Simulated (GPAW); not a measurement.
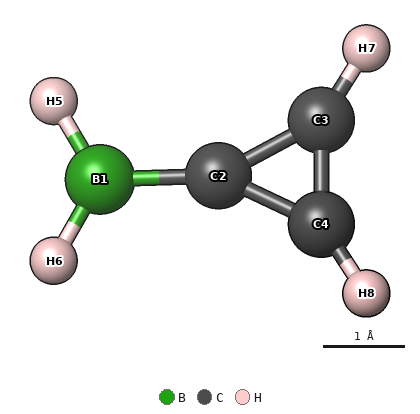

The structure (ball-and-stick view, seen at a tilt; atoms are numbered from 1 in the order of the input).

# C₃H₄B: calculation of the molecule and its ions (part 1 of 2)

- system: C₃H₄B, multiplicity 2, SMILES BC1=C[CH]1
- method: vdW-DF-cx/dzp, UKS, scalar-relativistic datasets (GPAW 26.7.0)

The geometry comes from this level: GFN2-xTB.

The input (mol.py):
```python
from ase.io import read
from gpaw import GPAW
from gpaw.utilities.adjust_cell import adjust_cell

molecule = read("mol.xyz")
adjust_cell(molecule, 3.5, h=0.18)

energies = {}
for name, charge, unpaired in [("neutral", 0, 1), ("oxidised", 1, 0)]:
    molecule.set_initial_magnetic_moments([unpaired / len(molecule)] * len(molecule))
    calc = GPAW(mode="lcao",
                basis="dzp",
                h=0.18,
                xc={"name": "vdW-DF-cx", "backend": "libvdwxc"},
                charge=charge,
                occupations={"name": "fermi-dirac", "width": 0.0, "fixmagmom": unpaired > 0},
                maxiter=100,
                symmetry="off",
                txt="-")
    molecule.calc = calc
    energies[name] = molecule.get_potential_energy()
    print(f'{name:10} {energies[name]:12.5f} eV')

ip = energies["oxidised"] - energies["neutral"]
print(f"Vertical IP             {ip:.3f} eV")
```

File mol.xyz:
```
8

B     -0.800210     1.269480    -0.434340
C     -0.042990     0.068090    -0.020810
C      1.107340    -0.807640    -0.081610
C      0.124400    -1.143380     0.750880
H     -0.337820     1.999830    -1.226960
H     -1.855020     1.478980     0.034730
H      2.060660    -1.038380    -0.493720
H     -0.256360    -1.826990     1.471830
```

Run on 1 thread of Arm Neoverse V1, 24 GiB of memory available, shared host.

Command:
```bash
python3 mol.py
```

The program's output:
```
__  _  _
 | _ |_)|_||  |
 |__||  | ||/\| - 26.7.0

units:  Angstrom and eV
cores:  1
OpenMP: False

Versions:
  Python: 3.12.14
  ASE:    3.29.0
  Numpy:  2.5.5
  Scipy:  1.18.1
  Libxc:  7.0.0

        _gpaw.cpython-312-aarch64-linux-gnu.so

Input parameters:
  mode=LCAO(),
  basis={'default': 'dzp'},
  charge=0.0,
  h=0.18,
  maxiter=100,
  occupations=Occupations(name='fermi-dirac', width=0.0, fixmagmom=True),
  symmetry=Symmetry(point_group=False, time_reversal=False),
  xc=XC(name='vdW-DF-cx', backend='libvdwxc')
        .---------------------------.
       /|                           |
      / |                           |
     /  |                           |
    /   |                           |
   /    |                           |
  /     |                           |
 *      |                           |
 |      |                           |
 |      |      HHBC                 |
 |      |         CHC               |
 |      |              H            |
 |      .---------------------------.
 |     /                           /
 |    /                           /
 |   /                           /
 |  /                           /
 | /                           /
 |/                           /
 *---------------------------*

Atoms  # Å, Bohr magnetons
|   | symbol |        x |        y |        z |    initial magnetic moments |
|---|--------|----------|----------|----------|-----------------------------|
| 0 |      B | 4.856970 | 6.943060 | 4.483225 | ( 0.0000,  0.0000,  0.1250) |
| 1 |      C | 5.614190 | 5.741670 | 4.896755 | ( 0.0000,  0.0000,  0.1250) |
| 2 |      C | 6.764520 | 4.865940 | 4.835955 | ( 0.0000,  0.0000,  0.1250) |
| 3 |      C | 5.781580 | 4.530200 | 5.668445 | ( 0.0000,  0.0000,  0.1250) |
| 4 |      H | 5.319360 | 7.673410 | 3.690605 | ( 0.0000,  0.0000,  0.1250) |
| 5 |      H | 3.802160 | 7.152560 | 4.952295 | ( 0.0000,  0.0000,  0.1250) |
| 6 |      H | 7.717840 | 4.635200 | 4.423845 | ( 0.0000,  0.0000,  0.1250) |
| 7 |      H | 5.400820 | 3.846590 | 6.389395 | ( 0.0000,  0.0000,  0.1250) |

Unit cell  # Å
| periodic |         x |         y |         z |   lengths |    angles |
|----------|-----------|-----------|-----------|-----------|-----------|
|       no | 11.520000 |  0.000000 |  0.000000 | 11.520000 | 90.000000 |
|       no |  0.000000 | 11.520000 |  0.000000 | 11.520000 | 90.000000 |
|       no |  0.000000 |  0.000000 | 10.080000 | 10.080000 | 90.000000 |

Number of symmetries: 1
Symmetry operations  # r_c * U_cc + t_c -> r_c
|   | kind |            matrix            |
|---|------|------------------------------|
| 0 |  E   |  1, 0, 0,  0, 1, 0,  0, 0, 1 |

BZ-sampling:
  Number of BZ points: 1
  Number of IBZ points: 1

  Monkhorst-Pack size: [1, 1, 1]
  Monkhorst-Pack shift: [0, 0, 0]

K-points  # in reciprocal-cell coordinates
|   |                                coordinates |     weight |
|---|--------------------------------------------|------------|
| 0 | (  0.00000000,   0.00000000,   0.00000000) | 1.00000000 |

basis functions: 72
Spin-components: 2 (collinear spins)
Bands:           16
Projectors:      32
Spin-degeneracy: 1
Datatype:        <class 'float'>

  Storage: CPU
  Wave functions: 18_432 bytes (18_432 per core)

Parallelization:
  kpt:    1
  domain: 1
  band:   1

Density:
  Valence electrons: 19.0
  Components: 2
  Grid points: [64 64 56]
  Charge: 0.0  # |e|

Potential:
  Grid points: [64 64 56]

species:
  B:
    name:    Boron
    Z:       5.0
    valence: 3
    core:    2
    charge:  0.0  # [|e|]
    file:    B.PBE.gz
    compensation charges:
      type: gauss
      rc: 0.20  # [Å]
      lmax: 2
    cutoffs:
      filter: 1.14  # [Å]
      core: 1.38  # [Å]
    projectors
    | kind |    occ | energy [eV] | rcut [Å] |
    |------|--------|-------------|----------|
    |   2s |  2.000 |      -9.443 |    0.635 |
    |   2p |  1.000 |      -3.606 |    0.635 |
    |    s |        |      17.768 |    0.635 |
    |    p |        |      23.605 |    0.635 |
    |    d |        |       0.000 |    0.635 |

    LCAO basis set for B:
      Name: dzp
      File: B.dzp.basis.gz
      Number of radial functions: 5
      Number of spherical harmonics: 13
        l=0, rc=6.6719 Bohr: 2s-sz confined orbital
        l=1, rc=8.2188 Bohr: 2p-sz confined orbital
        l=0, rc=3.7500 Bohr: 2s-dz split-valence wave
        l=1, rc=4.6094 Bohr: 2p-dz split-valence wave
        l=2, rc=8.2188 Bohr: d-type Gaussian polarization
      Number of RI-basis functions 0

  C:
    name:    Carbon
    Z:       6.0
    valence: 4
    core:    2
    charge:  0.0  # [|e|]
    file:    C.PBE.gz
    compensation charges:
      type: gauss
      rc: 0.20  # [Å]
      lmax: 2
    cutoffs:
      filter: 1.14  # [Å]
      core: 1.14  # [Å]
    projectors
    | kind |    occ | energy [eV] | rcut [Å] |
    |------|--------|-------------|----------|
    |   2s |  2.000 |     -13.751 |    0.635 |
    |   2p |  2.000 |      -5.284 |    0.635 |
    |    s |        |      13.461 |    0.635 |
    |    p |        |      21.927 |    0.635 |
    |    d |        |       0.000 |    0.635 |

    LCAO basis set for C:
      Name: dzp
      File: C.dzp.basis.gz
      Number of radial functions: 5
      Number of spherical harmonics: 13
        l=0, rc=5.5469 Bohr: 2s-sz confined orbital
        l=1, rc=6.6719 Bohr: 2p-sz confined orbital
        l=0, rc=3.0312 Bohr: 2s-dz split-valence wave
        l=1, rc=3.7500 Bohr: 2p-dz split-valence wave
        l=2, rc=6.6719 Bohr: d-type Gaussian polarization
      Number of RI-basis functions 0

  H:
    name:    Hydrogen
    Z:       1.0
    valence: 1
    core:    0
    charge:  0.0  # [|e|]
    file:    H.PBE.gz
    compensation charges:
      type: gauss
      rc: 0.15  # [Å]
      lmax: 2
    cutoffs:
      filter: 0.85  # [Å]
      core: 0.53  # [Å]
    projectors
    | kind |    occ | energy [eV] | rcut [Å] |
    |------|--------|-------------|----------|
    |   1s |  1.000 |      -6.494 |    0.476 |
    |    s |        |      20.717 |    0.476 |
    |    p |        |       0.000 |    0.476 |

    LCAO basis set for H:
      Name: dzp
      File: H.dzp.basis.gz
      Number of radial functions: 3
      Number of spherical harmonics: 5
        l=0, rc=6.4219 Bohr: 1s-sz confined orbital
        l=0, rc=3.6094 Bohr: 1s-dz split-valence wave
        l=1, rc=6.4219 Bohr: p-type Gaussian polarization
      Number of RI-basis functions 0

Reference energy: -3802.334563  # eV

eigensolver:
  <gpaw.new.lcao.eigensolver.LCAOEigensolver object at 0xe0381a026360>
density mixing:
  MSR1-Mixer
  Pratt-step length: 0.05
  Maximum mixing coefficient: 0.75
  Old densities: 10
  SVD Regularization: 0.005
  Good broyden scale: 1.0
  Trust region scale: 1.0
  Backstep threshold: 4.0
  History deletion threshold: 6.0
  Fourier metric: weight=20.0, sigma=0.015

occupation numbers:
  Fixed magnetic moment: 1.000
  # Zero width

FastPoissonSolver using
    Stencil: 6*3+1=19 point O(h^6) finite-difference Laplacian
    FFT axes: []
    FST axes: [np.int64(2), np.int64(0), np.int64(1)]

xc functional:
  name: vdW-DF-cx with libvdwxc
  Mode: serial
  Semilocal: GGA_X_LV_RPW86+LDA_C_PW with 2 nearest neighbor stencil
  Local blocksize: 128 x 128 x 112
  PAW datasets: PBE
interpolation: tri-quintic # 5. degree polynomial

        .---------------------------.
       /|                           |
      / |                           |
     /  |                           |
    /   |                           |
   /    |                           |
  /     |                           |
 *      |                           |
 |      |                           |
 |      |      HHBC                 |
 |      |         CHC               |
 |      |              H            |
 |      .---------------------------.
 |     /                           /
 |    /                           /
 |   /                           /
 |  /                           /
 | /                           /
 |/                           /
 *---------------------------*

Atoms  # Å, Bohr magnetons
|   | symbol |        x |        y |        z |    initial magnetic moments |
|---|--------|----------|----------|----------|-----------------------------|
| 0 |      B | 4.856970 | 6.943060 | 4.483225 | ( 0.0000,  0.0000,  0.1250) |
| 1 |      C | 5.614190 | 5.741670 | 4.896755 | ( 0.0000,  0.0000,  0.1250) |
| 2 |      C | 6.764520 | 4.865940 | 4.835955 | ( 0.0000,  0.0000,  0.1250) |
| 3 |      C | 5.781580 | 4.530200 | 5.668445 | ( 0.0000,  0.0000,  0.1250) |
| 4 |      H | 5.319360 | 7.673410 | 3.690605 | ( 0.0000,  0.0000,  0.1250) |
| 5 |      H | 3.802160 | 7.152560 | 4.952295 | ( 0.0000,  0.0000,  0.1250) |
| 6 |      H | 7.717840 | 4.635200 | 4.423845 | ( 0.0000,  0.0000,  0.1250) |
| 7 |      H | 5.400820 | 3.846590 | 6.389395 | ( 0.0000,  0.0000,  0.1250) |

Unit cell  # Å
| periodic |         x |         y |         z |   lengths |    angles |
|----------|-----------|-----------|-----------|-----------|-----------|
|       no | 11.520000 |  0.000000 |  0.000000 | 11.520000 | 90.000000 |
|       no |  0.000000 | 11.520000 |  0.000000 | 11.520000 | 90.000000 |
|       no |  0.000000 |  0.000000 | 10.080000 | 10.080000 | 90.000000 |

Number of symmetries: 1
Symmetry operations  # r_c * U_cc + t_c -> r_c
|   | kind |            matrix            |
|---|------|------------------------------|
| 0 |  E   |  1, 0, 0,  0, 1, 0,  0, 0, 1 |

BZ-sampling:
  Number of BZ points: 1
  Number of IBZ points: 1

  Monkhorst-Pack size: [1, 1, 1]
  Monkhorst-Pack shift: [0, 0, 0]

K-points  # in reciprocal-cell coordinates
|   |                                coordinates |     weight |
|---|--------------------------------------------|------------|
| 0 | (  0.00000000,   0.00000000,   0.00000000) | 1.00000000 |

basis functions: 72
Spin-components: 2 (collinear spins)
Bands:           16
Projectors:      32
Spin-degeneracy: 1
Datatype:        <class 'float'>

  Storage: CPU
  Wave functions: 18_432 bytes (18_432 per core)

Parallelization:
  kpt:    1
  domain: 1
  band:   1

Density:
  Valence electrons: 19.0
  Components: 2
  Grid points: [64 64 56]
  Charge: 0.0  # |e|

Potential:
  Grid points: [64 64 56]

species:
  B:
    name:    Boron
    Z:       5.0
    valence: 3
    core:    2
    charge:  0.0  # [|e|]
    file:    B.PBE.gz
    compensation charges:
      type: gauss
      rc: 0.20  # [Å]
      lmax: 2
    cutoffs:
      filter: 1.14  # [Å]
      core: 1.38  # [Å]
    projectors
    | kind |    occ | energy [eV] | rcut [Å] |
    |------|--------|-------------|----------|
    |   2s |  2.000 |      -9.443 |    0.635 |
    |   2p |  1.000 |      -3.606 |    0.635 |
    |    s |        |      17.768 |    0.635 |
    |    p |        |      23.605 |    0.635 |
    |    d |        |       0.000 |    0.635 |

    LCAO basis set for B:
      Name: dzp
      File: B.dzp.basis.gz
      Number of radial functions: 5
      Number of spherical harmonics: 13
        l=0, rc=6.6719 Bohr: 2s-sz confined orbital
        l=1, rc=8.2188 Bohr: 2p-sz confined orbital
        l=0, rc=3.7500 Bohr: 2s-dz split-valence wave
        l=1, rc=4.6094 Bohr: 2p-dz split-valence wave
        l=2, rc=8.2188 Bohr: d-type Gaussian polarization
      Number of RI-basis functions 0

  C:
    name:    Carbon
    Z:       6.0
    valence: 4
    core:    2
    charge:  0.0  # [|e|]
    file:    C.PBE.gz
    compensation charges:
      type: gauss
      rc: 0.20  # [Å]
      lmax: 2
    cutoffs:
      filter: 1.14  # [Å]
      core: 1.14  # [Å]
    projectors
    | kind |    occ | energy [eV] | rcut [Å] |
    |------|--------|-------------|----------|
    |   2s |  2.000 |     -13.751 |    0.635 |
    |   2p |  2.000 |      -5.284 |    0.635 |
    |    s |        |      13.461 |    0.635 |
    |    p |        |      21.927 |    0.635 |
    |    d |        |       0.000 |    0.635 |

    LCAO basis set for C:
      Name: dzp
      File: C.dzp.basis.gz
      Number of radial functions: 5
      Number of spherical harmonics: 13
        l=0, rc=5.5469 Bohr: 2s-sz confined orbital
        l=1, rc=6.6719 Bohr: 2p-sz confined orbital
        l=0, rc=3.0312 Bohr: 2s-dz split-valence wave
        l=1, rc=3.7500 Bohr: 2p-dz split-valence wave
        l=2, rc=6.6719 Bohr: d-type Gaussian polarization
      Number of RI-basis functions 0

  H:
    name:    Hydrogen
    Z:       1.0
    valence: 1
    core:    0
    charge:  0.0  # [|e|]
    file:    H.PBE.gz
    compensation charges:
      type: gauss
      rc: 0.15  # [Å]
      lmax: 2
    cutoffs:
      filter: 0.85  # [Å]
      core: 0.53  # [Å]
    projectors
    | kind |    occ | energy [eV] | rcut [Å] |
    |------|--------|-------------|----------|
    |   1s |  1.000 |      -6.494 |    0.476 |
    |    s |        |      20.717 |    0.476 |
    |    p |        |       0.000 |    0.476 |

    LCAO basis set for H:
      Name: dzp
      File: H.dzp.basis.gz
      Number of radial functions: 3
      Number of spherical harmonics: 5
        l=0, rc=6.4219 Bohr: 1s-sz confined orbital
        l=0, rc=3.6094 Bohr: 1s-dz split-valence wave
        l=1, rc=6.4219 Bohr: p-type Gaussian polarization
      Number of RI-basis functions 0

Reference energy: -3802.334563  # eV

eigensolver:
  <gpaw.new.lcao.eigensolver.LCAOEigensolver object at 0xe0381196e060>
density mixing:
  MSR1-Mixer
  Pratt-step length: 0.05
  Maximum mixing coefficient: 0.75
  Old densities: 10
  SVD Regularization: 0.005
  Good broyden scale: 1.0
  Trust region scale: 1.0
  Backstep threshold: 4.0
  History deletion threshold: 6.0
  Fourier metric: weight=20.0, sigma=0.015

occupation numbers:
  Fixed magnetic moment: 1.000
  # Zero width

FastPoissonSolver using
    Stencil: 6*3+1=19 point O(h^6) finite-difference Laplacian
    FFT axes: []
    FST axes: [np.int64(2), np.int64(0), np.int64(1)]

xc functional:
  name: vdW-DF-cx with libvdwxc
  Mode: serial
  Semilocal: GGA_X_LV_RPW86+LDA_C_PW with 2 nearest neighbor stencil
  Local blocksize: 128 x 128 x 112
  PAW datasets: PBE
interpolation: tri-quintic # 5. degree polynomial

Initialization done in: 10.250 s

convergence criteria:
- Maximum [total energy] change in last 3 cyles: 0.0005 eV / valence electron
- Maximum integral of absolute [dens]ity change: 0.0001 electrons / valence electron
- Maximum integral of absolute [eigenst]ate change: 4e-08 eV^2 / valence electron
maximum number of iterations: 100

SCF iterations
|iter     |     time |      energy | eigst |  dens |  magmom |
|---------|----------|-------------|-------|-------|---------|
|iter:   1| 00:00:11 |  -37.807470 |      c|       |  +0.9992|
|iter:   2| 00:00:15 |  -37.499087 |      c| -0.59 |  +0.9992|
|iter:   3| 00:00:19 |  -35.872478 |      c| -0.61 |  +0.9998|
|iter:   4| 00:00:23 |  -35.876598 |      c| -1.29 |  +0.9999|
|iter:   5| 00:00:28 |  -35.879210c|      c| -1.76 |  +1.0000|
|iter:   6| 00:00:32 |  -35.880404c|      c| -2.07 |  +1.0000|
|iter:   7| 00:00:36 |  -35.880708c|      c| -2.50 |  +1.0000|
|iter:   8| 00:00:40 |  -35.880735c|      c| -3.03 |  +1.0000|
|iter:   9| 00:00:44 |  -35.880745c|      c| -3.32 |  +1.0000|
|iter:  10| 00:00:48 |  -35.880745c|      c| -3.71 |  +1.0000|
|iter:  11| 00:00:52 |  -35.880745c|      c| -4.18c|  +1.0000|

Converged in 11 steps
SCF loop duration: 41.641 s (3.786 s/step)
Energy contributions relative to reference atoms: (reference = -3802.334563)
```

The GPAW run behind this (8 atoms in its input) took 79 s of wall time on one thread of Arm Neoverse V1. The machine was shared with other jobs, which can slow a run.
